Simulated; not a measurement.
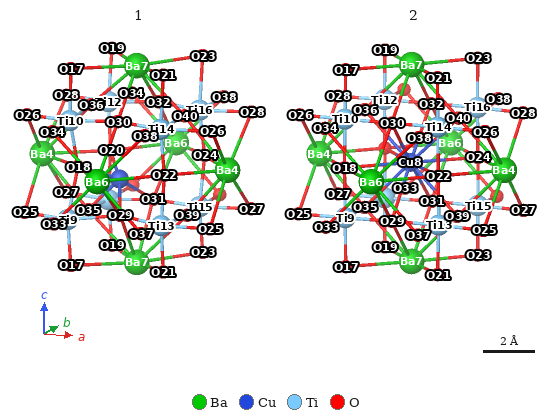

Two geometries of a defect cell of composition Ba7CuTi8O24 (cell charge +1), drawn at one scale. One is the start of a relaxation, the other its converged end. A ball-and-stick model of the atoms within 5.0 Å of the atom that moves most (axes of the cell of the calculation (origin shifted)), seen slightly off an axis.

Level of theory: DFT, PBEsol, PAW, plane waves. Set-up: plane-wave cutoff 420 eV; k-point mesh 1 × 1 × 1; mesh shifted by (0.25, 0.25, 0.25); collinear spin; atoms relaxed in a fixed cell; force threshold 0.03 eV/Å; at most 80 steps.

**Which geometry has the lower energy?**

Structure 1 is the relaxed one. The Cu atom moves most: 1.01 Å along [−1 0 −1]. Largest moves by element: Cu 1.01 Å, O 0.41 Å, Ti 0.18 Å, Ba 0.13 Å. The lattice vectors keep their values. Among the contacts that change: Cu–O 2.821 → 3.919 Å, Cu–O 2.790 → 1.914 Å, Cu–O 2.778 → 3.502 Å, Cu–O 2.833 → 3.538 Å. Bond angles that change, for instance: O–Ti–O 90.4° → 73.9°, O–Ti–O 179.7° → 163.7°, O–Ti–O 178.0° → 163.7°. After 13 geometry steps the energy has fallen by 2.000 eV per cell of the calculation. Largest force component: 1 eV/Å at the start, 0.014 eV/Å at the end. Cost: 12 s on 1 × NVIDIA GB200 with 8 threads of Arm Neoverse-V2, peak memory 1.7 GiB.

Limits of the set-up: the periodic images lie only 7.9 Å apart, so the values are limited by the cell's size; the cell is charged, on a uniform background, and energies carry no finite-size correction.
